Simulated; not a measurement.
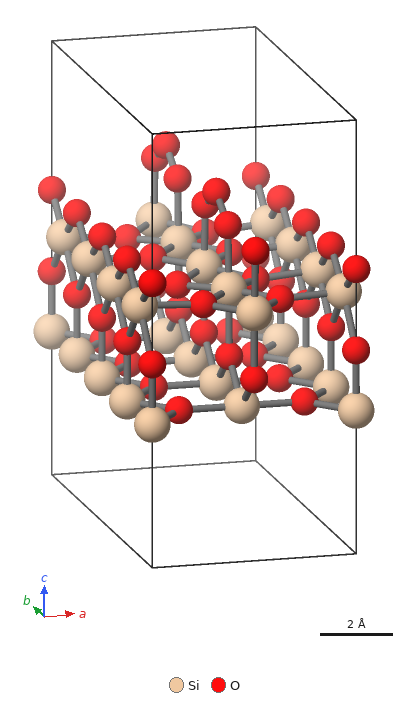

Figure 1. The input geometry (ball-and-stick view of the 1 × 2 repeat of the cell, with the vacuum cut short, seen slightly off an axis).

Si₈O₁₇: nudged elastic band (part 1 of 3)

System: Si₈O₁₇ (slab, 25 atoms in the cell).
Method: DFT PBEsol, scalar-relativistic, plane waves, PAW, PAW set soft_1, spin-polarised.

The structure derives from an entry of the Crystallography Open Database. The run did not end well. The input holds or restrains some coordinates. It belongs to a series of runs on one base structure; here: band between the two ends.

**Log**
```
Warning: neb: disabling space-group detection — the band's intermediate images generally break the endpoint symmetry, so no spatial operation reduces the k-mesh or symmetrises the density, except that a semilocal band can use its path's symmetry ahead of convergence; time reversal is kept, so that k and −k are solved as one point where they differ and the mesh holds both, and exact exchange and, on two spinor components, a DFT+U term hold to it where the run has them: on two components no moment then forms, and a state that bears one, which a typed moment (crystal.atoms[].spin; refused beside efield: under a hybrid functional) reaches, can lie lower, under hf by electronvolts; crystal.symmetry.detect: false (a key that needs symmetry detection or time reversal refuses this as the deck is read) with time_reversal: false beside it drops time reversal too
Warning: [file] the record states the generating functional pbe (its physics header spells it `PBE`), which answers neither for hamiltonian.xc's functional nor for the pbesol family's — results may be inconsistent (PPs are generated against a specific XC)
Warning: [file] the record states the generating functional pbe (its physics header spells it `PBE`), which answers neither for hamiltonian.xc's functional nor for the pbesol family's — results may be inconsistent (PPs are generated against a specific XC)
Engine: dft, aarch64-unknown-linux-gnu
Pseudopotentials: kind: paw
Pseudopotential: Si, paw, valence charge 4, recommended cutoff 420 eV (normal), [file]
Pseudopotential: O, paw, valence charge 6, recommended cutoff 420 eV (normal), [file]
Functional definition: PBEsol
  exchange = pbesol_x
  correlation = pbesol_c
parallel-image band execution: 2 concurrent image workers
NEB image 0
Crystal: 25 atoms, lattice volume = 494.320 Å³
Basis set: ecut = 420 eV, 9695 PW (Γ), exchange–correlation on 80×72×216 points (8 copies of the dense FFT grid, shifted against one another)
Bands: 93, of which v1, the nominal top of the filled ones, is band 67 counted from 1 (66 counted from 0)
Symmetry: 1 space group operations
k-points: 4
Non-local potential: Si, projectors of the file, l = 0: 2, l = 1: 2, l = 2: 1
Non-local potential: O, projectors of the file, l = 0: 2, l = 1: 2, l = 2: 1
PAW form: soft (Blöchl's): semilocal exchange-correlation on the pseudo side does not see the compensation charge
PAW frozen core: Si, regenerated for the run's functional, and the local potential with it (the file was generated under x = pbe(κ = 0.804, μ = 0.2195149727645171), c = pbe(β = 0.06672455060314922))
PAW frozen core: O, regenerated for the run's functional, and the local potential with it (the file was generated under x = pbe(κ = 0.804, μ = 0.2195149727645171), c = pbe(β = 0.06672455060314922))
PAW one-centre angular grid: Si, 110 points (default); XC on 64 Gauss nodes
PAW one-centre angular grid: O, 110 points (default); XC on 64 Gauss nodes
Initial density: superposition of atomic densities (neutral atoms: chi_scale 0, normalization atom)
Starting moments: Σ|m| = 0.63 μB on 3 of 25 sites
Initial wavefunctions: pseudopotential atomic-orbital guess
Functional: x = pbesol(κ = 0.804, μ = 0.12345679012345678), c = pbesol(β = 0.046)
SCF iter   1: F=—  HF=-14532.821449 eV  |F-HF|=—  |Δ(HF+E_count)|=         —  Δρ=6.07e-2 (↑5.92e-2 ↓6.07e-2)  dr2=7.63e1  dr2_m=1.20e-1  M=0.000 μB ∫|m|=0.077 μB  β_m=0.30  ethr=3.10e-3  ⟨swp⟩=8.6  Hψ=4320  notcnv=0  defer=65
preconditioner: auto → Resta (q_TF=auto, 2.195 Å⁻¹)  ε∞=2.1  [insulator: Δε(μ)=0.348 eV  Ē_g=18.039 eV  σ=0.050 eV  W_gap=1.00  n_scr=80 (ndim 8)  ℏωp=19.3 eV  f_vac=0.500  D(μ)=0.00/eV (n_scr^D=0)  ε∞_Penn≈2.1  vacuum switching on, ρ_ref=2.4e-2 e/Å³]
spin=Collinear: Resta preconditioning applied to the charge; magnetization (m = ρ↑ − ρ↓) channel mixes plain (no charge-response kernel on spin).
SCF iter   2: F=—  HF=-14517.970416 eV  |F-HF|=—  |Δ(HF+E_count)|=    1.49e1  Δρ=3.17e-2 (↑3.17e-2 ↓2.82e-2)  dr2=2.94e1  dr2_m=6.16e-2  M=0.000 μB ∫|m|=0.068 μB  β_m=0.30  ethr=3.10e-3  ⟨swp⟩=3.9  Hψ=1797  notcnv=0  defer=172
SCF iter   3: F=—  HF=-14516.821495 eV  |F-HF|=—  |Δ(HF+E_count)|=    1.15e0  Δρ=2.60e-2 (↑2.29e-2 ↓2.60e-2)  dr2=2.24e1  dr2_m=3.28e-2  M=-0.000 μB ∫|m|=0.041 μB  β_m=0.30  ethr=3.10e-3  ⟨swp⟩=4.5  Hψ=1509  notcnv=0  defer=162
SCF iter   4: F=—  HF=-14513.527403 eV  |F-HF|=—  |Δ(HF+E_count)|=    3.29e0  Δρ=1.78e-2 (↑1.69e-2 ↓1.78e-2)  dr2=1.08e1  dr2_m=8.51e-3  M=0.081 μB ∫|m|=0.098 μB  β_m=0.30  ethr=3.10e-3  ⟨swp⟩=3.4  Hψ=1402  notcnv=0  defer=164
SCF iter   5: F=—  HF=-14519.092365 eV  |F-HF|=—  |Δ(HF+E_count)|=    5.56e0  Δρ=4.04e-2 (↑3.97e-2 ↓4.04e-2)  dr2=1.82e2  dr2_m=8.30e-3  M=0.200 μB ∫|m|=0.277 μB  β_m=0.30  ethr=3.10e-3  ⟨swp⟩=4.2  Hψ=1421  notcnv=0  defer=152
SCF iter   6: F=—  HF=-14515.921090 eV  |F-HF|=—  |Δ(HF+E_count)|=    3.17e0  Δρ=2.05e-2 (↑2.05e-2 ↓1.80e-2)  dr2=2.09e1  dr2_m=1.08e-2  M=-0.009 μB ∫|m|=0.035 μB  β_m=0.30  ethr=3.10e-3  ⟨swp⟩=2.8  Hψ=898  notcnv=0  defer=147
SCF iter   7: F=—  HF=-14513.372820 eV  |F-HF|=—  |Δ(HF+E_count)|=    2.55e0  Δρ=9.72e-3 (↑3.07e-3 ↓9.72e-3)  dr2=2.08e0  dr2_m=8.64e-2  M=0.456 μB ∫|m|=0.500 μB  β_m=1.00  ethr=3.10e-3  ⟨swp⟩=2.9  Hψ=1179  notcnv=0  defer=159
SCF iter   8: F=—  HF=-14513.382128 eV  |F-HF|=—  |Δ(HF+E_count)|=   9.31e-3  Δρ=8.14e-3 (↑5.58e-3 ↓8.14e-3)  dr2=4.53e-1  dr2_m=1.77e-1  M=0.999 μB ∫|m|=1.019 μB  β_m=1.00  ethr=1.55e-3  ⟨swp⟩=2.4  Hψ=815  notcnv=0  defer=151
SCF iter   9: F=—  HF=-14513.354577 eV  |F-HF|=—  |Δ(HF+E_count)|=   2.76e-2  Δρ=2.75e-3 (↑2.32e-3 ↓2.75e-3)  dr2=2.31e-1  dr2_m=1.92e-3  M=1.000 μB ∫|m|=1.046 μB  β_m=1.00  ethr=3.38e-4  ⟨swp⟩=3.0  Hψ=1279  notcnv=0  defer=153
SCF iter  10: F=—  HF=-14513.364334 eV  |F-HF|=—  |Δ(HF+E_count)|=   9.76e-3  Δρ=2.81e-3 (↑2.48e-3 ↓2.81e-3)  dr2=1.82e-1  dr2_m=3.85e-4  M=1.000 μB ∫|m|=1.051 μB  β_m=0.30  ethr=1.72e-4  ⟨swp⟩=3.5  Hψ=1251  notcnv=0  defer=162
Mixer restart at iter 10: flushing history
spin-set hold released at iteration 10 (site moments contracting): the magnetisation degrees of freedom join the quasi-Newton model from the next iteration; the mixer history was flushed
SCF iter  11: F=—  HF=-14513.339912 eV  |F-HF|=—  |Δ(HF+E_count)|=   2.44e-2  Δρ=1.23e-3 (↑1.14e-3 ↓1.23e-3)  dr2=3.49e-2  dr2_m=1.22e-4  M=1.000 μB ∫|m|=1.052 μB  β_m=0.41  ethr=1.36e-4  ⟨swp⟩=2.4  Hψ=991  notcnv=0  defer=164
SCF iter  12: F=—  HF=-14513.346480 eV  |F-HF|=—  |Δ(HF+E_count)|=   6.57e-3  Δρ=5.86e-4 (↑5.86e-4 ↓5.53e-4)  dr2=4.39e-3  dr2_m=1.15e-4  M=1.000 μB ∫|m|=1.055 μB  β_m=0.52  ethr=2.60e-5  ⟨swp⟩=2.5  Hψ=1268  notcnv=0  defer=162
SCF iter  13: F=—  HF=-14513.349882 eV  |F-HF|=—  |Δ(HF+E_count)|=   3.40e-3  Δρ=4.15e-4 (↑3.45e-4 ↓4.15e-4)  dr2=2.09e-3  dr2_m=7.44e-5  M=1.000 μB ∫|m|=1.057 μB  β_m=0.47  ethr=3.28e-6  ⟨swp⟩=2.8  Hψ=1296  notcnv=0  defer=162
SCF iter  14: F=—  HF=-14513.349815 eV  |F-HF|=—  |Δ(HF+E_count)|=   6.67e-5  Δρ=9.51e-5 (↑9.51e-5 ↓8.69e-5)  dr2=5.26e-5  dr2_m=1.93e-5  M=1.000 μB ∫|m|=1.057 μB  β_m=0.52  ethr=1.56e-6  ⟨swp⟩=2.2  Hψ=1156  notcnv=0  defer=162
SCF iter  15: F=—  HF=-14513.350140 eV  |F-HF|=—  |Δ(HF+E_count)|=   3.25e-4  Δρ=4.26e-5 (↑4.26e-5 ↓3.53e-5)  dr2=5.61e-6  dr2_m=4.07e-6  M=1.000 μB ∫|m|=1.058 μB  β_m=0.61  ethr=3.92e-8  ⟨swp⟩=2.9  Hψ=1080  notcnv=0  defer=162
SCF iter  16: F=—  HF=-14513.350144 eV  |F-HF|=—  |Δ(HF+E_count)|=   4.45e-6  Δρ=1.54e-5 (↑1.25e-5 ↓1.54e-5)  dr2=1.35e-6  dr2_m=4.40e-7  M=1.000 μB ∫|m|=1.058 μB  β_m=0.61  ethr=4.19e-9  ⟨swp⟩=2.8  Hψ=1188  notcnv=0  defer=162
iter 17 did not close the SCF: its close was put off for a magnetic moment that had not settled (scf_convergence_deferred on its scf_iter line)
SCF iter  17: F=-14513.350145 eV  HF=-14513.350145 eV  |F-HF|=1.89e-8  |Δ(HF+E_count)|=   2.88e-7  Δρ=3.64e-6 (↑2.59e-6 ↓3.64e-6)  dr2=6.22e-8  dr2_m=2.29e-8  M=1.000 μB ∫|m|=1.058 μB  β_m=0.61  ethr=7.46e-11  ⟨swp⟩=4.0  Hψ=3083  notcnv=0
iter 18 did not close the SCF: its close was put off for a magnetic moment that had not settled (scf_convergence_deferred on its scf_iter line)
SCF iter  18: F=-14513.350145 eV  HF=-14513.350145 eV  |F-HF|=7.24e-9  |Δ(HF+E_count)|=   1.38e-8  Δρ=1.29e-6 (↑1.08e-6 ↓1.29e-6)  dr2=1.27e-8  dr2_m=2.78e-9  M=1.000 μB ∫|m|=1.058 μB  β_m=0.65  ethr=4.64e-11  ⟨swp⟩=2.9  Hψ=2371  notcnv=0
SCF iter  19: F=-14513.350145 eV  HF=-14513.350145 eV  |F-HF|=1.72e-8  |Δ(HF+E_count)|=   3.70e-9  Δρ=1.42e-6 (↑7.74e-7 ↓1.42e-6)  dr2=2.00e-8  dr2_m=1.26e-9  M=1.000 μB ∫|m|=1.058 μB  ethr=9.47e-12  ⟨swp⟩=2.0  Hψ=2170  notcnv=0
SCF 1 converged in 19 iterations: F = -14513.350145 eV  dr2 = 2.00e-8
  greatest PAW one-centre occupation: 0.879 electrons in one spin orbital (limit 2), on the O atom at site 24 (counted from 0), in its partial waves of l = 0
NSCF: frozen V_eff on 4 k-points
NEB image 6
SCF iter   1: F=—  HF=-14532.823912 eV  |F-HF|=—  |Δ(HF+E_count)|=         —  Δρ=6.06e-2 (↑5.92e-2 ↓6.06e-2)  dr2=7.62e1  dr2_m=1.20e-1  M=0.000 μB ∫|m|=0.072 μB  β_m=0.30  ethr=3.10e-3  ⟨swp⟩=9.0  Hψ=4407  notcnv=0  defer=55
spin=Collinear: Resta preconditioning applied to the charge; magnetization (m = ρ↑ − ρ↓) channel mixes plain (no charge-response kernel on spin).
[...]
Mixer restart at iter 10: flushing history
spin-set hold released at iteration 10 (site moments contracting): the magnetisation degrees of freedom join the quasi-Newton model from the next iteration; the mixer history was flushed
NSCF: frozen V_eff on 4 k-points
NEB end point (image 0): max|allowed force component| = 1.374e-2 eV/Å (the criterion of neb.relax_end_points is 1.000e-2)
NEB end point (image 6): max|allowed force component| = 1.374e-2 eV/Å (the criterion of neb.relax_end_points is 1.000e-2)
NEB image 1
preconditioner: auto → LDOS  [metal: Δε(μ)=0.030 eV  Ē_g=17.756 eV  σ=0.050 eV  W_gap=0.32  n_scr=80 (ndim 8)  ℏωp=19.3 eV  f_vac=0.495  D(μ)=13.52/eV (n_scr^D=80)]
spin=Collinear: LDOS preconditioning applied to the charge; magnetization (m = ρ↑ − ρ↓) channel mixes plain (no charge-response kernel on spin).
preconditioner: auto → Resta (q_TF=auto, 2.195 Å⁻¹)  ε∞=2.3  [insulator: Δε(μ)=0.256 eV  Ē_g=16.857 eV  σ=0.050 eV  W_gap=1.00  n_scr=80 (ndim 8)  ℏωp=19.3 eV  f_vac=0.496  D(μ)=0.01/eV (n_scr^D=0)  ε∞_Penn≈2.3  vacuum switching on, ρ_ref=2.1e-2 e/Å³]
spin=Collinear: Resta preconditioning applied to the charge; magnetization (m = ρ↑ − ρ↓) channel mixes plain (no charge-response kernel on spin).
Mixer restart at iter 7: flushing history
spin-set hold released at iteration 7 (site moments contracting): the magnetisation degrees of freedom join the quasi-Newton model from the next iteration; the mixer history was flushed
  greatest PAW one-centre occupation: 0.888 electrons in one spin orbital (limit 2), on the O atom at site 24 (counted from 0), in its partial waves of l = 0
NEB image 2
preconditioner: auto → Resta (q_TF=auto, 2.195 Å⁻¹)  ε∞=2.2  [insulator: Δε(μ)=0.058 eV  Ē_g=17.706 eV  σ=0.050 eV  W_gap=0.58  n_scr=80 (ndim 8)  ℏωp=19.3 eV  f_vac=0.492  D(μ)=8.91/eV (n_scr^D=56)  ε∞_Penn≈2.2  vacuum switching on, ρ_ref=2.3e-2 e/Å³]
spin=Collinear: Resta preconditioning applied to the charge; magnetization (m = ρ↑ − ρ↓) channel mixes plain (no charge-response kernel on spin).
preconditioner: auto → LDOS  [metal: Δε(μ)=0.037 eV  Ē_g=16.225 eV  σ=0.050 eV  W_gap=0.36  n_scr=80 (ndim 8)  ℏωp=19.3 eV  f_vac=0.498  D(μ)=9.69/eV (n_scr^D=56)]
spin=Collinear: LDOS preconditioning applied to the charge; magnetization (m = ρ↑ − ρ↓) channel mixes plain (no charge-response kernel on spin).
Mixer restart at iter 10: flushing history
spin-set hold released at iteration 10 (site moments contracting): the magnetisation degrees of freedom join the quasi-Newton model from the next iteration; the mixer history was flushed
  greatest PAW one-centre occupation: 0.889 electrons in one spin orbital (limit 2), on the O atom at site 24 (counted from 0), in its partial waves of l = 0
NEB image 3
preconditioner: auto → LDOS  [metal: Δε(μ)=0.004 eV  Ē_g=17.714 eV  σ=0.050 eV  W_gap=0.05  n_scr=80 (ndim 8)  ℏωp=19.3 eV  f_vac=0.490  D(μ)=16.09/eV (n_scr^D=108)]
spin=Collinear: LDOS preconditioning applied to the charge; magnetization (m = ρ↑ − ρ↓) channel mixes plain (no charge-response kernel on spin).
Mixer restart at iter 9: flushing history
spin-set hold released at iteration 9 (site moments contracting): the magnetisation degrees of freedom join the quasi-Newton model from the next iteration; the mixer history was flushed
NEB image 4
preconditioner: auto → Resta (q_TF=auto, 2.195 Å⁻¹)  ε∞=2.2  [insulator: Δε(μ)=0.057 eV  Ē_g=17.705 eV  σ=0.050 eV  W_gap=0.58  n_scr=80 (ndim 8)  ℏωp=19.3 eV  f_vac=0.492  D(μ)=9.03/eV (n_scr^D=56)  ε∞_Penn≈2.2  vacuum switching on, ρ_ref=2.3e-2 e/Å³]
spin=Collinear: Resta preconditioning applied to the charge; magnetization (m = ρ↑ − ρ↓) channel mixes plain (no charge-response kernel on spin).
preconditioner: auto → LDOS  [metal: Δε(μ)=0.037 eV  Ē_g=16.222 eV  σ=0.050 eV  W_gap=0.36  n_scr=80 (ndim 8)  ℏωp=19.3 eV  f_vac=0.498  D(μ)=9.71/eV (n_scr^D=56)]
spin=Collinear: LDOS preconditioning applied to the charge; magnetization (m = ρ↑ − ρ↓) channel mixes plain (no charge-response kernel on spin).
Mixer restart at iter 10: flushing history
spin-set hold released at iteration 10 (site moments contracting): the magnetisation degrees of freedom join the quasi-Newton model from the next iteration; the mixer history was flushed
NEB image 5
preconditioner: auto → LDOS  [metal: Δε(μ)=0.028 eV  Ē_g=17.756 eV  σ=0.050 eV  W_gap=0.30  n_scr=80 (ndim 8)  ℏωp=19.3 eV  f_vac=0.495  D(μ)=13.67/eV (n_scr^D=80)]
spin=Collinear: LDOS preconditioning applied to the charge; magnetization (m = ρ↑ − ρ↓) channel mixes plain (no charge-response kernel on spin).
preconditioner: auto → Resta (q_TF=auto, 2.195 Å⁻¹)  ε∞=2.3  [insulator: Δε(μ)=0.252 eV  Ē_g=16.859 eV  σ=0.050 eV  W_gap=1.00  n_scr=80 (ndim 8)  ℏωp=19.3 eV  f_vac=0.496  D(μ)=0.01/eV (n_scr^D=0)  ε∞_Penn≈2.3  vacuum switching on, ρ_ref=2.1e-2 e/Å³]
spin=Collinear: Resta preconditioning applied to the charge; magnetization (m = ρ↑ − ρ↓) channel mixes plain (no charge-response kernel on spin).
Mixer restart at iter 7: flushing history
spin-set hold released at iteration 7 (site moments contracting): the magnetisation degrees of freedom join the quasi-Newton model from the next iteration; the mixer history was flushed
NEB iter   1: max|band force component| = 7.498e0 eV/Å  barrier→ = 2.7653 eV  barrier← = 2.7653 eV  Δτ_max = 0.1071 Å  (183 SCF iters)
  M     (μB):  +1.0000  +1.0104  +2.9860  +2.9999  +2.9861  +1.0111  +1.0000
  M_abs (μB):   1.0571   1.1009   3.0631   3.0862   3.0632   1.1017   1.0571
NEB image 1
Initial density: handed on by an earlier stage of this run
Starting moments: Σ|m| = 0.63 μB on 3 of 25 sites; this step starts from the density that it was given
Initial wavefunctions: those handed on with the density
preconditioner: auto → Resta (q_TF=auto, 2.195 Å⁻¹)  ε∞=2.5  [insulator: Δε(μ)=0.258 eV  Ē_g=15.734 eV  σ=0.050 eV  W_gap=1.00  n_scr=80 (ndim 8)  ℏωp=19.3 eV  f_vac=0.510  D(μ)=0.01/eV (n_scr^D=0)  ε∞_Penn≈2.5  vacuum switching on, ρ_ref=1.8e-2 e/Å³]
spin=Collinear: Resta preconditioning applied to the charge; magnetization (m = ρ↑ − ρ↓) channel mixes plain (no charge-response kernel on spin).
NEB image 2
preconditioner: auto → LDOS  [metal: Δε(μ)=0.004 eV  Ē_g=15.741 eV  σ=0.050 eV  W_gap=0.04  n_scr=80 (ndim 8)  ℏωp=19.3 eV  f_vac=0.507  D(μ)=14.10/eV (n_scr^D=92)]
spin=Collinear: LDOS preconditioning applied to the charge; magnetization (m = ρ↑ − ρ↓) channel mixes plain (no charge-response kernel on spin).
NEB image 3
preconditioner: auto → Resta (q_TF=auto, 2.195 Å⁻¹)  ε∞=2.5  [insulator: Δε(μ)=0.267 eV  Ē_g=15.625 eV  σ=0.050 eV  W_gap=1.00  n_scr=80 (ndim 8)  ℏωp=19.3 eV  f_vac=0.506  D(μ)=0.01/eV (n_scr^D=0)  ε∞_Penn≈2.5  vacuum switching on, ρ_ref=1.8e-2 e/Å³]
spin=Collinear: Resta preconditioning applied to the charge; magnetization (m = ρ↑ − ρ↓) channel mixes plain (no charge-response kernel on spin).
NEB image 4
preconditioner: auto → LDOS  [metal: Δε(μ)=0.004 eV  Ē_g=15.741 eV  σ=0.050 eV  W_gap=0.04  n_scr=80 (ndim 8)  ℏωp=19.3 eV  f_vac=0.507  D(μ)=14.08/eV (n_scr^D=92)]
spin=Collinear: LDOS preconditioning applied to the charge; magnetization (m = ρ↑ − ρ↓) channel mixes plain (no charge-response kernel on spin).
```

Run time: a run of the PBEsol path search behind this (25 atoms in its input) lasted 42 min of wall time on 2 threads of Arm Neoverse V2, with a peak memory of 2.1 GiB. The command was `dft run input.yaml --threads 2 --pin off --max-ram 5120MiB --backend cpu --events-out ev --progress --plain --runs-dir out`. The host was shared, and the program was a development build.
